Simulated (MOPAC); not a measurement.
**Run report: CH5ClSi, frequency calculation (part 1 of 2)**

The run: frequency calculation of CH5ClSi. Method and program: PM6, closed shell (MOPAC 23.2.5).

The geometry was optimised with PM6.

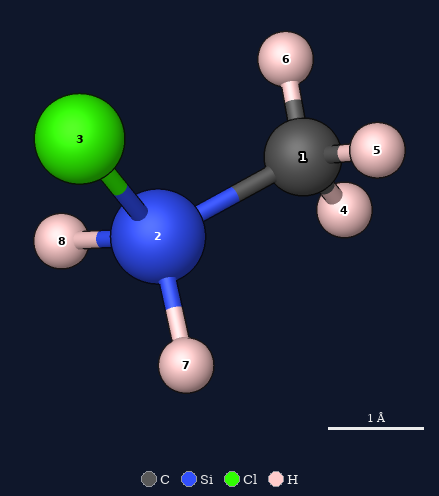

*The structure (ball-and-stick view, seen at a tilt; atoms are numbered from 1 in the order of the input).*

Bond lengths as drawn: Cl–Si 2.07 Å, C–H 1.10 to 1.11 Å, C–Si 1.84 Å and H–Si 1.47 Å.

### Input (calc.mop)
```
PM6 THERMO FORCE AUX(PRECISION=6) THREADS=1
PM6 frequencies

C     -0.606618 1     0.775007 1    -0.163142 1
Si     0.436675 1    -0.724701 1     0.059889 1
Cl     1.906450 1    -0.392567 1     1.480079 1
H     -1.386206 1     0.589538 1    -0.925983 1
H     -0.031726 1     1.653866 1    -0.499508 1
H     -1.127538 1     1.077460 1     0.760580 1
H      1.114871 1    -1.080829 1    -1.189324 1
H     -0.368018 1    -1.856670 1     0.527318 1
```

Machine: 1 thread of AMD EPYC (Zen 3), 192 GiB of memory available, shared host.

Command:
```bash
mopac calc.mop
```

### What the program printed
```
MOPAC v23.2.5
PM6 CALCULATION RESULTS

 *  PM6        - The PM6 Hamiltonian to be used
 *  FORCE      - FORCE CALCULATION SPECIFIED
 *  THREADS=1  - MULTI-THREADING NOT USED
 *  AUX        - OUTPUT AUXILIARY INFORMATION
 *  THERMO     - THERMODYNAMIC QUANTITIES TO BE CALCULATED
PM6 THERMO FORCE AUX(PRECISION=6) THREADS=1
 PM6 frequencies

   ATOM   CHEMICAL          X               Y               Z
  NUMBER   SYMBOL      (ANGSTROMS)     (ANGSTROMS)     (ANGSTROMS)

     1       C         -0.60661800  *   0.77500700  *  -0.16314200  *
     2      Si          0.43667500  *  -0.72470100  *   0.05988900  *
     3      Cl          1.90645000  *  -0.39256700  *   1.48007900  *
     4       H         -1.38620600  *   0.58953800  *  -0.92598300  *
     5       H         -0.03172600  *   1.65386600  *  -0.49950800  *
     6       H         -1.12753800  *   1.07746000  *   0.76058000  *
     7       H          1.11487100  *  -1.08082900  *  -1.18932400  *
     8       H         -0.36801800  *  -1.85667000  *   0.52731800  *

          CARTESIAN COORDINATES

    NO.       ATOM           X           Y           Z

     1         C         -0.6066      0.7750     -0.1631
     2        Si          0.4367     -0.7247      0.0599
     3        Cl          1.9064     -0.3926      1.4801
     4         H         -1.3862      0.5895     -0.9260
     5         H         -0.0317      1.6539     -0.4995
     6         H         -1.1275      1.0775      0.7606
     7         H          1.1149     -1.0808     -1.1893
     8         H         -0.3680     -1.8567      0.5273

           Empirical Formula: C H5 Si Cl  =     8 atoms

      MOLECULAR POINT GROUP   :   Cs

      RHF CALCULATION, NO. OF DOUBLY OCCUPIED LEVELS = 10

          HEAT OF FORMATION =     -50.602794 KCALS/MOLE

          CARTESIAN COORDINATE DERIVATIVES

   NUMBER  ATOM         X            Y            Z

     1       C      0.007827     0.011099    -0.024769
     2      Si      0.007172    -0.001399     0.000546
     3      Cl     -0.004283     0.002960     0.005194
     4       H     -0.014563    -0.002775     0.004581
     5       H     -0.024280     0.006381     0.000755
     6       H      0.013932    -0.009797     0.003375
     7       H      0.006494    -0.009419     0.008266
     8       H      0.007702     0.002950     0.002053

 DIPOLE           X         Y         Z       TOTAL
 POINT-CHG.    -0.416    -2.315     0.001     2.352
 HYBRID        -1.061     0.787    -0.000     1.322
 SUM           -1.477    -1.527     0.000     2.125

          GRADIENT NORM =   0.04848

          MOLECULAR WEIGHT =   80.59

          ROTATIONAL CONSTANTS IN CM(-1)

          A =    0.55071372   B =    0.12652628   C =    0.10882486

           PRINCIPAL MOMENTS OF INERTIA IN UNITS OF 10**(-40)*GRAM-CM**2

          A =       50.8300   B =      221.2406   C =      257.2275

          ORIENTATION OF MOLECULE IN FORCE CALCULATION

    NO.       ATOM         X         Y         Z

     1          C      -1.8178   -0.8347   -0.0000
     2         Si       0.0227   -0.8347   -0.0000
     3         Cl       0.7573    1.1013   -0.0000
     4          H      -2.2010   -1.8726   -0.0038
     5          H      -2.2488   -0.3306   -0.8810
     6          H      -2.2476   -0.3375    0.8855
     7          H       0.5459   -1.4959   -1.1985
     8          H       0.5455   -1.4953    1.1990

    FIRST DERIVATIVES WILL BE USED IN THE CALCULATION OF SECOND DERIVATIVES

          ESTIMATED TIME TO COMPLETE CALCULATION =        0.38 SECONDS

    FOR POINT-GROUP Cs   THERE ARE   2 UNIQUE SYMMETRY FUNCTIONS.

 STEP:   1 TIME =     0.01 SECS, INTEGRAL =      0.01 TIME LEFT: 172799.98
 STEP:   2 TIME =     0.00 SECS, INTEGRAL =      0.01 TIME LEFT: 172799.98
 STEP:   3 TIME =     0.00 SECS, INTEGRAL =      0.02 TIME LEFT: 172799.98
 STEP:   4 TIME =     0.01 SECS, INTEGRAL =      0.02 TIME LEFT: 172799.97
 STEP:   5 TIME =     0.01 SECS, INTEGRAL =      0.03 TIME LEFT: 172799.96
 STEP:   6 TIME =     0.01 SECS, INTEGRAL =      0.04 TIME LEFT: 172799.95
 STEP:   7 TIME =     0.01 SECS, INTEGRAL =      0.05 TIME LEFT: 172799.95
 STEP:   8 TIME =     0.01 SECS, INTEGRAL =      0.05 TIME LEFT: 172799.94
 STEP:   9 TIME =     0.01 SECS, INTEGRAL =      0.07 TIME LEFT: 172799.93
 STEP:  10 TIME =     0.01 SECS, INTEGRAL =      0.08 TIME LEFT: 172799.91
 STEP:  11 TIME =     0.01 SECS, INTEGRAL =      0.09 TIME LEFT: 172799.91
 STEP:  12 TIME =     0.01 SECS, INTEGRAL =      0.10 TIME LEFT: 172799.89
 STEP:  13 TIME =     0.01 SECS, INTEGRAL =      0.11 TIME LEFT: 172799.89
 STEP:  14 TIME =     0.01 SECS, INTEGRAL =      0.11 TIME LEFT: 172799.88
 STEP:  15 TIME =     0.01 SECS, INTEGRAL =      0.12 TIME LEFT: 172799.87
 STEP:  16                       INTEGRAL =      0.12 TIME LEFT: 172799.87
 STEP:  17                       INTEGRAL =      0.12 TIME LEFT: 172799.87
 STEP:  18                       INTEGRAL =      0.12 TIME LEFT: 172799.87
 STEP:  19 TIME =     0.01 SECS, INTEGRAL =      0.13 TIME LEFT: 172799.86
 STEP:  20 TIME =     0.01 SECS, INTEGRAL =      0.14 TIME LEFT: 172799.86
 STEP:  21 TIME =     0.01 SECS, INTEGRAL =      0.14 TIME LEFT: 172799.85
 STEP:  22                       INTEGRAL =      0.14 TIME LEFT: 172799.85
 STEP:  23                       INTEGRAL =      0.14 TIME LEFT: 172799.85
 STEP:  24                       INTEGRAL =      0.14 TIME LEFT: 172799.85

(To convert to Hartree/Bohr^2, multiply by (10^(-21) x N x a0^2)/(4.184 x 627.51) =  0.0642)

           FORCE MATRIX IN MILLIDYNES/ANGSTROM

                  C  1      Si  2      Cl  3       H  4       H  5       H  6
 ------------------------------------------------------------------------------
     C    1   9.880331
    Si    2   3.011415   8.008363
    Cl    3   0.150935   1.877785   2.126573
     H    4   3.465198   0.462887   0.022403   4.081308
     H    5   3.520496   0.438980   0.026952   0.422360   4.126931
     H    6   3.519798   0.438765   0.026868   0.422614   0.425981   4.126931
     H    7   0.242320   2.613292   0.167612   0.028263   0.024467   0.031314
     H    8   0.242436   2.613752   0.167488   0.028599   0.031304   0.024430

                  H  7       H  8
 ------------------------------
     H    7   2.660340
     H    8   0.189585   2.660340

          HEAT OF FORMATION =     -50.602794 KCALS/MOLE

          ZERO POINT ENERGY      31.159 KCAL/MOL

           NORMAL COORDINATE ANALYSIS (Total motion = 1 Angstrom)

   Root No.       1         2         3         4         5         6         7         8

                 1 A"      1 A'      2 A'      2 A"      3 A"      3 A'      4 A"      4 A'

                 121.1     168.0     447.8     471.5     599.8     627.0     766.1     790.1

           1   -0.0000    0.0488    0.0556    0.0000    0.0000    0.0097    0.0000    0.1181
           2    0.0000    0.1107    0.0382   -0.0000   -0.0000    0.0484   -0.0000   -0.0222
           3    0.0059   -0.0000    0.0000    0.0039    0.0174    0.0000    0.0573   -0.0000
           4   -0.0000    0.0474    0.0272    0.0000    0.0000    0.0007    0.0000   -0.0560
           5   -0.0000   -0.0474    0.1392   -0.0000   -0.0000   -0.0195    0.0000    0.0042
           6   -0.0176    0.0000   -0.0000    0.0273   -0.0163   -0.0000   -0.0238    0.0000
           7    0.0000   -0.0602   -0.0464   -0.0000   -0.0000   -0.0004   -0.0000    0.0011
           8   -0.0000   -0.0112   -0.1237    0.0000    0.0000    0.0120    0.0000    0.0050
           9    0.0123    0.0000   -0.0000   -0.0085    0.0091   -0.0000    0.0002    0.0000
          10    0.0000   -0.0944    0.2977    0.0000    0.0000    0.3203    0.0000    0.0510
          11    0.0000    0.1675   -0.0640   -0.0000   -0.0000   -0.0873   -0.0000   -0.0016
          12    0.3155   -0.0000    0.0000   -0.0600   -0.0459    0.0000   -0.0196   -0.0000
          13   -0.0139    0.1178   -0.0486    0.1608    0.1322   -0.1282    0.2243    0.2036
          14   -0.2556    0.1729   -0.0585   -0.0009    0.0088   -0.0688    0.0199    0.0282
          15   -0.1322   -0.0000    0.0016   -0.0851   -0.0517    0.0108   -0.0560   -0.0263
          16    0.0139    0.1177   -0.0486   -0.1608   -0.1322   -0.1281   -0.2243    0.2035
          17    0.2556    0.1729   -0.0585    0.0009   -0.0088   -0.0689   -0.0199    0.0282
          18   -0.1322   -0.0000   -0.0014   -0.0851   -0.0517   -0.0107   -0.0560    0.0262
          19   -0.0129    0.0379    0.0050   -0.1467   -0.1932   -0.0921    0.2096   -0.1703
          20    0.0141   -0.0588    0.1000    0.1766   -0.2440   -0.1148    0.0246   -0.0419
          21   -0.0309    0.0031    0.0136   -0.1385    0.0369    0.0119    0.0527   -0.0205
          22    0.0128    0.0378    0.0051    0.1467    0.1932   -0.0921   -0.2096   -0.1703
          23   -0.0141   -0.0588    0.0999   -0.1766    0.2440   -0.1149   -0.0246   -0.0419
          24   -0.0309   -0.0031   -0.0137   -0.1385    0.0369   -0.0120    0.0527    0.0205

   Root No.       9        10        11        12        13        14        15        16

                 5 A'      6 A'      5 A"      7 A'      8 A'      9 A'      6 A"     10 A'

                 871.2     921.7    1197.9    1206.0    1229.9    2134.7    2142.6    2668.5

           1    0.0342   -0.0148    0.0000   -0.0073    0.0840    0.0009    0.0000   -0.0010
           2    0.0306    0.0021   -0.0000   -0.0485   -0.0020   -0.0004   -0.0000   -0.0520
           3    0.0000    0.0000   -0.0475    0.0000   -0.0000   -0.0000    0.0003    0.0000
           4   -0.0394    0.0287    0.0000    0.0011   -0.0065   -0.0126   -0.0000   -0.0004
           5   -0.0287   -0.0163    0.0000    0.0021    0.0001    0.0162    0.0000   -0.0007
           6   -0.0000   -0.0000    0.0016   -0.0000    0.0000    0.0000   -0.0279   -0.0000
           7    0.0027   -0.0017   -0.0000    0.0002   -0.0001   -0.0001   -0.0000   -0.0000
           8   -0.0004   -0.0014    0.0000   -0.0003    0.0001   -0.0001    0.0000   -0.0000
           9    0.0000   -0.0000   -0.0001    0.0000   -0.0000   -0.0000   -0.0002   -0.0000
          10    0.1724   -0.0010    0.0000    0.1493   -0.2497   -0.0015    0.0000    0.1991
          11   -0.0339   -0.0004   -0.0000   -0.0848    0.1112   -0.0018   -0.0000    0.4888
          12    0.0000    0.0000    0.4256   -0.0000    0.0000   -0.0000   -0.0010    0.0000
          13   -0.0206   -0.0237    0.0990   -0.0433   -0.2719    0.0013    0.0016   -0.0882
          14   -0.0056   -0.0065    0.2232    0.3127   -0.0439    0.0021    0.0005    0.0762
          15    0.0043    0.0041    0.0519    0.2126    0.1336   -0.0032   -0.0020   -0.1732
          16   -0.0206   -0.0237   -0.0990   -0.0433   -0.2719    0.0013   -0.0016   -0.0881
          17   -0.0056   -0.0065   -0.2232    0.3127   -0.0439    0.0021   -0.0005    0.0762
          18   -0.0043   -0.0041    0.0519   -0.2125   -0.1337    0.0031   -0.0020    0.1733
          19    0.2316   -0.2584   -0.0126   -0.0060   -0.0114    0.1723   -0.1717   -0.0005
          20    0.2483    0.2444   -0.0015   -0.0048   -0.0027   -0.2236    0.2225   -0.0007
          21   -0.0387   -0.2748   -0.0027    0.0007   -0.0012   -0.3931    0.3925    0.0002
          22    0.2316   -0.2583    0.0126   -0.0060   -0.0115    0.1722    0.1717   -0.0005
          23    0.2482    0.2444    0.0015   -0.0048   -0.0026   -0.2236   -0.2225   -0.0008
          24    0.0386    0.2748   -0.0027   -0.0007    0.0014    0.3932    0.3925   -0.0003

   Root No.      17        18

                 7 A"     11 A'

                2677.4    2754.4

           1    0.0000    0.0248
           2   -0.0000   -0.0044
           3   -0.0560    0.0000
           4    0.0000    0.0021
           5    0.0000    0.0000
           6   -0.0008   -0.0001
           7   -0.0000   -0.0001
           8    0.0000   -0.0001
           9   -0.0000    0.0000
          10    0.0000   -0.0902
          11   -0.0000   -0.2615
          12   -0.0237   -0.0000
          13    0.1918   -0.1293
          14   -0.2163    0.1572
          15    0.3562   -0.2789
          16   -0.1918   -0.1292
          17    0.2162    0.1570
          18    0.3562    0.2791
          19   -0.0008   -0.0022
          20    0.0005    0.0010
          21    0.0002    0.0012
          22    0.0008   -0.0020
          23   -0.0005    0.0008
          24    0.0002   -0.0015

           MASS-WEIGHTED COORDINATE ANALYSIS (NORMAL COORDINATES)

   Root No.       1         2         3         4         5         6         7         8

                 1 A"      1 A'      2 A'      2 A"      3 A"      3 A'      4 A"      4 A'

                 121.1     168.0     447.8     471.5     599.8     627.0     766.1     790.1

           1   -0.0000    0.2237    0.1650    0.0000    0.0000    0.0683    0.0001    0.6352
           2    0.0000    0.5080    0.1133   -0.0001   -0.0001    0.3404   -0.0001   -0.1194
           3    0.0381   -0.0001    0.0001    0.0280    0.1195    0.0003    0.3896   -0.0001
           4   -0.0000    0.3327    0.1234    0.0001    0.0001    0.0071    0.0001   -0.4611
           5   -0.0000   -0.3325    0.6315   -0.0000   -0.0000   -0.2094    0.0000    0.0347
           6   -0.1752    0.0001   -0.0001    0.2960   -0.1708   -0.0002   -0.2471    0.0000
           7    0.0000   -0.4749   -0.2364   -0.0001   -0.0001   -0.0048   -0.0001    0.0097
           8   -0.0000   -0.0883   -0.6308    0.0001    0.0001    0.1444    0.0001    0.0462
           9    0.1371    0.0000   -0.0000   -0.1041    0.1078   -0.0001    0.0019    0.0000
          10    0.0000   -0.1255    0.2560    0.0000    0.0000    0.6524    0.0000    0.0795
          11    0.0000    0.2226   -0.0550   -0.0000   -0.0000   -0.1777   -0.0000   -0.0025
          12    0.5936   -0.0000    0.0000   -0.1232   -0.0912    0.0001   -0.0387   -0.0000
          13   -0.0262    0.1565   -0.0418    0.3302    0.2629   -0.2611    0.4421    0.3172
          14   -0.4808    0.2298   -0.0503   -0.0018    0.0174   -0.1402    0.0392    0.0440
          15   -0.2487   -0.0000    0.0013   -0.1748   -0.1028    0.0220   -0.1104   -0.0409
          16    0.0262    0.1565   -0.0417   -0.3302   -0.2629   -0.2609   -0.4421    0.3172
          17    0.4808    0.2298   -0.0503    0.0018   -0.0175   -0.1403   -0.0393    0.0440
          18   -0.2487   -0.0001   -0.0012   -0.1748   -0.1028   -0.0217   -0.1104    0.0409
          19   -0.0242    0.0503    0.0043   -0.3012   -0.3841   -0.1877    0.4130   -0.2654
          20    0.0265   -0.0782    0.0859    0.3627   -0.4852   -0.2338    0.0485   -0.0653
          21   -0.0581    0.0042    0.0117   -0.2844    0.0733    0.0243    0.1038   -0.0319
          22    0.0242    0.0503    0.0044    0.3013    0.3841   -0.1875   -0.4129   -0.2654
          23   -0.0265   -0.0782    0.0859   -0.3627    0.4852   -0.2339   -0.0484   -0.0653
          24   -0.0581   -0.0041   -0.0118   -0.2844    0.0733   -0.0245    0.1038    0.0320

   Root No.       9        10        11        12        13        14        15        16

                 5 A'      6 A'      5 A"      7 A'      8 A'      9 A'      6 A"     10 A'

                 871.2     921.7    1197.9    1206.0    1229.9    2134.7    2142.6    2668.5

           1    0.1977   -0.0771    0.0000   -0.0429    0.4917    0.0047    0.0000   -0.0052
           2    0.1768    0.0112   -0.0001   -0.2839   -0.0118   -0.0018   -0.0000   -0.2845
           3    0.0001    0.0000   -0.2842    0.0001   -0.0000   -0.0000    0.0017    0.0002
           4   -0.3478    0.2291    0.0000    0.0100   -0.0582   -0.0963   -0.0000   -0.0030
           5   -0.2538   -0.1297    0.0000    0.0184    0.0012    0.1236    0.0000   -0.0056
           6   -0.0001   -0.0000    0.0146   -0.0001    0.0002    0.0001   -0.2107   -0.0001
           7    0.0267   -0.0151   -0.0001    0.0016   -0.0010   -0.0011   -0.0000   -0.0000
           8   -0.0044   -0.0121    0.0000   -0.0028    0.0007   -0.0007    0.0000   -0.0004
           9    0.0000   -0.0000   -0.0007    0.0000   -0.0002   -0.0000   -0.0018   -0.0001
          10    0.2886   -0.0015    0.0000    0.2530   -0.4235   -0.0021    0.0000    0.3155
          11   -0.0567   -0.0006   -0.0000   -0.1438    0.1886   -0.0026   -0.0000    0.7749
          12    0.0000    0.0000    0.7374   -0.0000    0.0000   -0.0000   -0.0014    0.0000
          13   -0.0345   -0.0359    0.1715   -0.0735   -0.4610    0.0019    0.0022   -0.1398
          14   -0.0093   -0.0098    0.3868    0.5300   -0.0745    0.0030    0.0008    0.1208
          15    0.0073    0.0062    0.0900    0.3603    0.2265   -0.0046   -0.0029   -0.2745
          16   -0.0345   -0.0359   -0.1715   -0.0734   -0.4611    0.0019   -0.0022   -0.1397
          17   -0.0093   -0.0098   -0.3868    0.5299   -0.0744    0.0030   -0.0008    0.1208
          18   -0.0072   -0.0062    0.0900   -0.3602   -0.2266    0.0045   -0.0029    0.2746
          19    0.3876   -0.3902   -0.0218   -0.0102   -0.0194    0.2486   -0.2458   -0.0009
          20    0.4156    0.3691   -0.0026   -0.0082   -0.0046   -0.3226    0.3185   -0.0012
          21   -0.0648   -0.4150   -0.0047    0.0012   -0.0021   -0.5673    0.5621    0.0004
          22    0.3877   -0.3901    0.0218   -0.0101   -0.0195    0.2485    0.2458   -0.0008
          23    0.4155    0.3691    0.0026   -0.0082   -0.0045   -0.3226   -0.3185   -0.0012
          24    0.0647    0.4150   -0.0047   -0.0013    0.0023    0.5673    0.5620   -0.0004

   Root No.      17        18

                 7 A"     11 A'

                2677.4    2754.4

           1    0.0000    0.1508
           2   -0.0001   -0.0265
           3   -0.2854    0.0002
           4    0.0000    0.0199
           5    0.0000    0.0001
           6   -0.0061   -0.0006
           7   -0.0001   -0.0007
           8    0.0000   -0.0009
           9   -0.0000    0.0005
          10    0.0000   -0.1588
          11   -0.0000   -0.4603
          12   -0.0350   -0.0000
          13    0.2832   -0.2277
          14   -0.3193    0.2767
          15    0.5259   -0.4909
          16   -0.2832   -0.2275
          17    0.3192    0.2765
          18    0.5259    0.4913
          19   -0.0012   -0.0038
          20    0.0008    0.0017
          21    0.0003    0.0022
          22    0.0012   -0.0036
          23   -0.0007    0.0014
          24    0.0003   -0.0027

          DESCRIPTION OF VIBRATIONS

 VIBRATION          1    1A"         ATOM PAIR     ENERGY CONTRIBUTION    RADIAL
 FREQUENCY           121.13         C 1 -- H 4         +34.1% (431.1%)      0.0%
 TRANSITION DIPOLE   0.0028         C 1 -- H 6         +31.1% (411.6%)      0.2%
 TRAVEL (Ang.)       0.0000         C 1 -- H 5         +31.1% (411.6%)      0.1%
 REDUCED MASS        0.3381         C 1 -- Si2          +1.3% ( 83.4%)      0.0%
 EFFECTIVE MASS     13.8589
 FORCE CONSTANT      0.0029

 VIBRATION          2    1A'         ATOM PAIR     ENERGY CONTRIBUTION    RADIAL
 FREQUENCY           168.02         C 1 -- Si2         +26.4% (316.9%)      1.7%
 TRANSITION DIPOLE   0.2517         C 1 -- H 6         +21.1% (282.8%)     12.0%
 TRAVEL (Ang.)       0.2999         C 1 -- H 5         +21.1% (282.8%)     12.4%
 REDUCED MASS        4.4628         C 1 -- H 4         +16.3% (248.4%)     74.3%
 EFFECTIVE MASS     97.0951
 FORCE CONSTANT      0.0742
```

Timing: the MOPAC run behind this (8 atoms in its input) took 0.22 s (wall time) on one thread of AMD EPYC 7R13 (Zen 3). The machine was shared with other jobs, which can slow a run.
